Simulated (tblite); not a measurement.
# Geometry relaxation, with input and output: C7H12OSi

The run: geometry relaxation of C7H12OSi, SMILES C=C[C@@H]1CO[SiH2][C@H]1C=C. Method and program: GFN2-xTB geometry optimisation, gas phase (tblite 0.8.0).

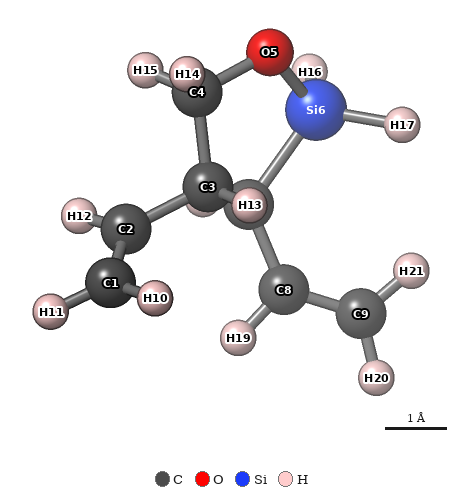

Figure 1. The starting structure (ball-and-stick view, seen at a tilt; atoms are numbered from 1 in the order of the input).

### Input file
```
{"job": {"xc": "GFN2-xTB", "basis": "xTB", "kind": "relax"}, "charge": 0, "multiplicity": 1}
C     -2.238200    -1.906000     0.142100
C     -1.743000    -0.801800    -0.442600
C     -0.728700     0.106100     0.237000
C     -1.308200     1.555400     0.375000
O     -0.250900     2.467900     0.717500
Si     1.205100     1.932900     0.068200
C      0.602300     0.234000    -0.574100
C      1.463000    -1.007000    -0.463300
C      2.691500    -1.153900     0.046800
H     -1.967000    -2.208400     1.150500
H     -2.965600    -2.528900    -0.385700
H     -2.059000    -0.553000    -1.440800
H     -0.511300    -0.261100     1.254100
H     -2.051100     1.584900     1.181400
H     -1.795100     1.901400    -0.538200
H      1.644200     2.812200    -1.030700
H      2.214600     1.820500     1.162100
H      0.369700     0.378700    -1.633500
H      0.994800    -1.906500    -0.876600
H      3.177400    -2.121700     0.046400
H      3.246500    -0.328700     0.489500
```

The first line tells a small driver script what to run in tblite; the rest is the geometry in Å.

Launch command:
```bash
OMP_NUM_THREADS=1 python <driver script> task.json out
```

### Output
```
step      E/eV     max force
  0    -731.39228    1.623
  1    -731.48418    0.966
  2    -731.53338    0.412
  3    -731.55497    0.432
  4    -731.56854    0.289
  5    -731.57735    0.216
  6    -731.58546    0.199
  7    -731.59295    0.276
  8    -731.59874    0.239
  9    -731.60243    0.128
 10    -731.60526    0.105
 11    -731.60828    0.136
 12    -731.61108    0.149
 13    -731.61296    0.092
 14    -731.61411    0.072
 15    -731.61503    0.059
 16    -731.61597    0.067
 17    -731.61674    0.067
 18    -731.61721    0.052
 19    -731.61752    0.037
 20    -731.61752    0.037
 21    -731.61768    0.033
 22    -731.61813    0.044
 23    -731.61829    0.048
 24    -731.61857    0.043
 25    -731.61886    0.030
 26    -731.61911    0.047
 27    -731.61941    0.046
 28    -731.61968    0.036
 29    -731.61994    0.040
 30    -731.62020    0.043
 31    -731.62052    0.054
 32    -731.62090    0.041
 33    -731.62132    0.045
 34    -731.62171    0.047
 35    -731.62213    0.062
 36    -731.62256    0.055
 37    -731.62301    0.050
 38    -731.62353    0.063
 39    -731.62421    0.070
 40    -731.62502    0.085
 41    -731.62574    0.069
 42    -731.62621    0.047
 43    -731.62652    0.048
 44    -731.62687    0.056
 45    -731.62727    0.051
 46    -731.62763    0.048
 47    -731.62797    0.055
 48    -731.62836    0.060
 49    -731.62895    0.087
 50    -731.62969    0.095
 51    -731.63035    0.081
 52    -731.63084    0.064
 53    -731.63129    0.073
 54    -731.63169    0.095
 55    -731.63231    0.076
 56    -731.63312    0.058
 57    -731.63358    0.067
 58    -731.63415    0.076
 59    -731.63483    0.080
 60    -731.63581    0.071
 61    -731.63665    0.057
 62    -731.63723    0.046
 63    -731.63767    0.044
 64    -731.63813    0.057
 65    -731.63868    0.071
 66    -731.63928    0.072
 67    -731.63997    0.081
 68    -731.64082    0.054
 69    -731.64185    0.062
 70    -731.64245    0.056
 71    -731.64300    0.043
 72    -731.64322    0.031
 73    -731.64340    0.028
 74    -731.64357    0.029
 75    -731.64385    0.031
 76    -731.64399    0.029
 77    -731.64415    0.029
 78    -731.64433    0.034
 79    -731.64454    0.032
 80    -731.64474    0.026
 81    -731.64491    0.025
 82    -731.64505    0.026
 83    -731.64515    0.022
 84    -731.64524    0.021
 85    -731.64533    0.021
 86    -731.64542    0.023
 87    -731.64551    0.027
 88    -731.64558    0.019
 89    -731.64563    0.017
 90    -731.64569    0.016
 91    -731.64574    0.024
 92    -731.64578    0.017
 93    -731.64581    0.010
 94    -731.64583    0.012
 95    -731.64587    0.014
 96    -731.64593    0.016
 97    -731.64599    0.019
 98    -731.64604    0.018
 99    -731.64609    0.016
100    -731.64615    0.018
101    -731.64623    0.022
102    -731.64632    0.019
103    -731.64639    0.017
104    -731.64644    0.017
105    -731.64649    0.020
106    -731.64655    0.018
107    -731.64659    0.016
108    -731.64663    0.015
109    -731.64666    0.014
110    -731.64670    0.020
111    -731.64676    0.021
112    -731.64681    0.020
113    -731.64688    0.022
114    -731.64695    0.023
115    -731.64703    0.020
116    -731.64711    0.021
117    -731.64716    0.015
118    -731.64718    0.026
119    -731.64722    0.016
120    -731.64725    0.012
121    -731.64729    0.015
122    -731.64732    0.013
123    -731.64735    0.010
124    -731.64738    0.009
125    -731.64740    0.010
126    -731.64741    0.010
127    -731.64744    0.010
128    -731.64746    0.010
129    -731.64748    0.011
130    -731.64749    0.010
131    -731.64751    0.007
132    -731.64752    0.008
133    -731.64754    0.010
134    -731.64755    0.009
135    -731.64756    0.010
136    -731.64758    0.009
137    -731.64760    0.009
138    -731.64762    0.010
139    -731.64763    0.008
140    -731.64764    0.008
141    -731.64765    0.007
142    -731.64766    0.006
143    -731.64767    0.005
144    -731.64767    0.006
145    -731.64768    0.007
146    -731.64769    0.007
147    -731.64770    0.007
148    -731.64770    0.006
149    -731.64771    0.006
150    -731.64772    0.005
151    -731.64772    0.006
152    -731.64773    0.006
153    -731.64774    0.007
154    -731.64774    0.008
155    -731.64775    0.005
156    -731.64775    0.003
```

### Trajectory as extended XYZ (Å, eV, eV/Å), 5 of the 12 frames kept, from step=0 to step=156
```
21
Properties=species:S:1:pos:R:3:forces:R:3 step=0 energy=-731.39228
C    -2.2382   -1.9060    0.1421    0.1270   0.7860  -0.6330
C    -1.7430   -0.8018   -0.4426    0.1230  -0.8970   1.3470
C    -0.7287    0.1061    0.2370   -0.6060   0.2020  -0.7160
C    -1.3082    1.5554    0.3750    0.6460  -0.2060   0.5710
O    -0.2509    2.4679    0.7175    0.4200  -1.2230  -0.9050
Si    1.2051    1.9329    0.0682    0.0450   0.4460   0.7790
C     0.6023    0.2340   -0.5741    0.1320  -0.0390   0.6290
C     1.4630   -1.0070   -0.4633    0.4420  -0.1270   0.1830
C     2.6915   -1.1539    0.0468   -0.8490   0.4910  -0.2000
H    -1.9670   -2.2084    1.1505   -0.0540   0.1090  -0.3790
H    -2.9656   -2.5289   -0.3857    0.3720   0.2320   0.3240
H    -2.0590   -0.5530   -1.4408    0.0920   0.1850  -0.1060
H    -0.5113   -0.2611    1.2541    0.0050   0.0720  -0.3910
H    -2.0511    1.5849    1.1814    0.1370   0.0380  -0.0420
H    -1.7951    1.9014   -0.5382    0.1170  -0.0990  -0.1450
H     1.6442    2.8122   -1.0307   -0.1240  -0.1310   0.2080
H     2.2146    1.8205    1.1621   -0.4980   0.1670  -0.3680
H     0.3697    0.3787   -1.6335   -0.2070  -0.2320  -0.0400
H     0.9948   -1.9065   -0.8766   -0.0030   0.2900   0.0940
H     3.1774   -2.1217    0.0464   -0.0960   0.2220   0.0030
H     3.2465   -0.3287    0.4895   -0.2200  -0.2850  -0.2140
21
Properties=species:S:1:pos:R:3:forces:R:3 step=42 energy=-731.62621
C    -2.1955   -1.9074    0.1021    0.0010  -0.0040  -0.0020
C    -1.7132   -0.7995   -0.4298   -0.0210   0.0150  -0.0010
C    -0.7404    0.1094    0.2419   -0.0070   0.0140   0.0120
C    -1.2811    1.5395    0.3807    0.0050   0.0280  -0.0200
O    -0.2166    2.4394    0.5658   -0.0020   0.0230   0.0180
Si    1.2528    1.8986    0.0958   -0.0180   0.0120   0.0120
C     0.5825    0.2274   -0.5491    0.0000   0.0020   0.0180
C     1.3818   -1.0242   -0.4264    0.0090  -0.0060  -0.0050
C     2.6297   -1.1068   -0.0088    0.0180  -0.0110   0.0070
H    -1.9240   -2.2214    1.0967    0.0080  -0.0100  -0.0020
H    -2.8791   -2.5464   -0.4302   -0.0110  -0.0010   0.0030
H    -1.9985   -0.5056   -1.4324   -0.0170   0.0020  -0.0160
H    -0.5089   -0.2714    1.2415    0.0170   0.0130   0.0170
H    -1.9563    1.6340    1.2367    0.0140  -0.0190  -0.0220
H    -1.8270    1.8286   -0.5245   -0.0160   0.0020  -0.0240
H     1.7900    2.7278   -0.9813   -0.0300  -0.0120   0.0340
H     2.0959    1.8579    1.2859    0.0050  -0.0110  -0.0230
H     0.3179    0.3479   -1.6096    0.0130  -0.0080   0.0150
H     0.8479   -1.9254   -0.7100    0.0090  -0.0110   0.0070
H     3.1437   -2.0504    0.0567    0.0120  -0.0250  -0.0030
H     3.1895   -0.2350    0.2836    0.0120   0.0080  -0.0240
21
Properties=species:S:1:pos:R:3:forces:R:3 step=85 energy=-731.64533
C    -2.1487   -1.9400    0.0445    0.0050   0.0110  -0.0050
C    -1.7575   -0.7711   -0.4300    0.0080   0.0030   0.0060
C    -0.7980    0.1403    0.2597   -0.0080   0.0170   0.0060
C    -1.3020    1.5876    0.3193   -0.0150   0.0090   0.0010
O    -0.2258    2.4580    0.5772   -0.0170  -0.0120   0.0020
Si    1.2468    1.8667    0.1874   -0.0070  -0.0060  -0.0040
C     0.5682    0.1978   -0.4584   -0.0090   0.0060  -0.0030
C     1.3636   -1.0457   -0.2499    0.0100  -0.0010  -0.0100
C     2.6798   -1.0963   -0.1709   -0.0110   0.0040   0.0040
H    -1.8121   -2.3033    1.0022   -0.0110   0.0020   0.0000
H    -2.8198   -2.5827   -0.4995    0.0010   0.0000   0.0000
H    -2.1053   -0.4314   -1.3982    0.0130  -0.0020   0.0020
H    -0.6258   -0.2056    1.2843   -0.0040  -0.0040  -0.0020
H    -2.0437    1.7248    1.1111    0.0020  -0.0090   0.0010
H    -1.7592    1.8714   -0.6365    0.0080  -0.0040   0.0030
H     1.8443    2.6871   -0.8607    0.0080   0.0040   0.0050
H     2.0435    1.7551    1.4036    0.0080   0.0070  -0.0070
H     0.3738    0.2912   -1.5356   -0.0010  -0.0110  -0.0040
H     0.7805   -1.9581   -0.1872    0.0090   0.0020   0.0100
H     3.2079   -2.0251   -0.0392    0.0060  -0.0090  -0.0070
H     3.2805   -0.2038   -0.2379    0.0050  -0.0090   0.0000
21
Properties=species:S:1:pos:R:3:forces:R:3 step=113 energy=-731.64688
C    -2.1710   -1.9301    0.0380    0.0030   0.0000   0.0030
C    -1.7420   -0.7762   -0.4400    0.0020  -0.0100  -0.0120
C    -0.7967    0.1360    0.2661   -0.0070  -0.0010  -0.0070
C    -1.3076    1.5809    0.3266    0.0050   0.0030   0.0090
O    -0.2353    2.4506    0.6017    0.0060  -0.0010  -0.0020
Si    1.2397    1.8751    0.1956    0.0050   0.0060  -0.0010
C     0.5735    0.1985   -0.4427   -0.0010  -0.0060   0.0020
C     1.3722   -1.0417   -0.2243    0.0150  -0.0090   0.0030
C     2.6904   -1.1013   -0.1987   -0.0070   0.0070   0.0000
H    -1.8840   -2.2802    1.0163   -0.0050   0.0020   0.0060
H    -2.8263   -2.5737   -0.5242   -0.0020   0.0050   0.0050
H    -2.0398   -0.4539   -1.4303   -0.0070   0.0100  -0.0040
H    -0.6325   -0.2136    1.2911   -0.0100   0.0060  -0.0110
H    -2.0568    1.7108    1.1121   -0.0050  -0.0030  -0.0030
H    -1.7549    1.8696   -0.6327    0.0060  -0.0160   0.0140
H     1.8174    2.6984   -0.8621    0.0060   0.0030   0.0000
H     2.0570    1.7811    1.3988   -0.0040  -0.0020   0.0000
H     0.3876    0.2857   -1.5220   -0.0030  -0.0050   0.0020
H     0.7891   -1.9485   -0.1041    0.0040   0.0100  -0.0020
H     3.2142   -2.0322   -0.0616    0.0060   0.0080   0.0000
H     3.2969   -0.2182   -0.3185   -0.0060  -0.0070  -0.0020
21
Properties=species:S:1:pos:R:3:forces:R:3 step=156 energy=-731.64775
C    -2.2131   -1.9120    0.0354    0.0020   0.0000   0.0010
C    -1.7394   -0.7812   -0.4549    0.0000   0.0000   0.0000
C    -0.7940    0.1230    0.2622   -0.0010   0.0020   0.0000
C    -1.3084    1.5669    0.3292    0.0000   0.0010  -0.0010
O    -0.2400    2.4395    0.6089   -0.0010   0.0000  -0.0020
Si    1.2378    1.8714    0.2040    0.0000   0.0010   0.0010
C     0.5811    0.1901   -0.4344   -0.0010   0.0000   0.0010
C     1.3940   -1.0382   -0.1987    0.0010  -0.0010   0.0010
C     2.7126   -1.0861   -0.2259    0.0000   0.0010   0.0000
H    -1.9605   -2.2486    1.0279   -0.0010  -0.0020   0.0010
H    -2.8729   -2.5486   -0.5292   -0.0010   0.0020   0.0010
H    -2.0055   -0.4673   -1.4570    0.0000  -0.0020   0.0000
H    -0.6403   -0.2323    1.2865   -0.0020  -0.0020  -0.0020
H    -2.0602    1.6902    1.1134    0.0010  -0.0010  -0.0020
H    -1.7554    1.8559   -0.6296    0.0010   0.0010   0.0020
H     1.8161    2.7007   -0.8487    0.0010   0.0000   0.0000
H     2.0530    1.7735    1.4081    0.0010   0.0010   0.0010
H     0.4060    0.2700   -1.5158    0.0000   0.0000   0.0010
H     0.8239   -1.9423   -0.0166    0.0000   0.0020  -0.0020
H     3.2529   -2.0046   -0.0725    0.0010  -0.0020  -0.0010
H     3.3035   -0.2032   -0.4074   -0.0020   0.0000   0.0000
```

### Summary

| quantity | value |
| --- | --- |
| outcome | converged |
| total energy | −731.6478 eV |
| hardware | 1 CPU thread, shared host |
| wall time | 1.3 s |
| peak memory | 0.19 GiB |

Hardware used: one thread of Arm Neoverse V1. The machine was shared with other jobs.
